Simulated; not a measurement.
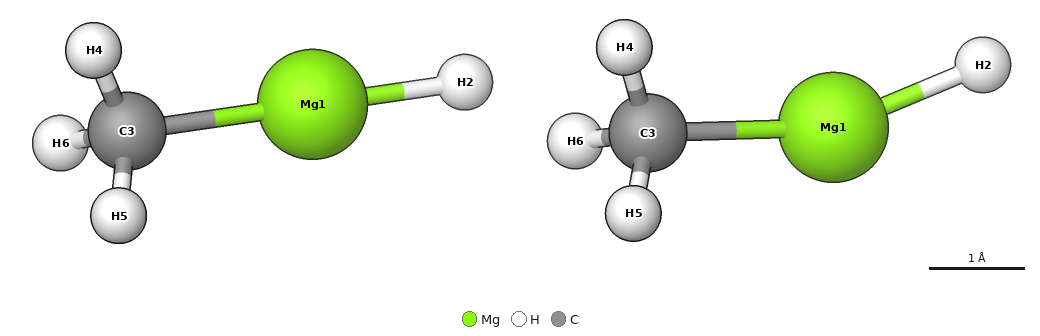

Two geometries of CH4Mg, drawn at one scale. One is the start of a relaxation, the other its converged end. The picture is a ball-and-stick view, seen from a free direction.

Computed with RKS PBE0-D4/def2-TZVP. Settings: force threshold 0.005 eV/Å; at most 200 steps.

Q: Which geometry has the lower energy?

A: The left one is the relaxed one. It is one of the separated reactants of a reaction. The largest move after the best rigid fit is that of Mg1, 0.27 Å. By element the largest moves are Mg 0.27 Å, H 0.21 Å, C 0.02 Å. Among the contacts that change: Mg1–H2 1.735 → 1.710 Å, Mg1–C3 2.104 → 2.083 Å. Bond angles that change, for instance: H2–Mg1–C3 156.9° → 179.9°. Over 4 geometry steps the energy falls by 2.01 kcal/mol. Largest force component: 0.52 eV/Å at the start, 0.0036 eV/Å at the end. Cost: 2.4 s on 4 threads of Arm Neoverse V2, on a shared host.
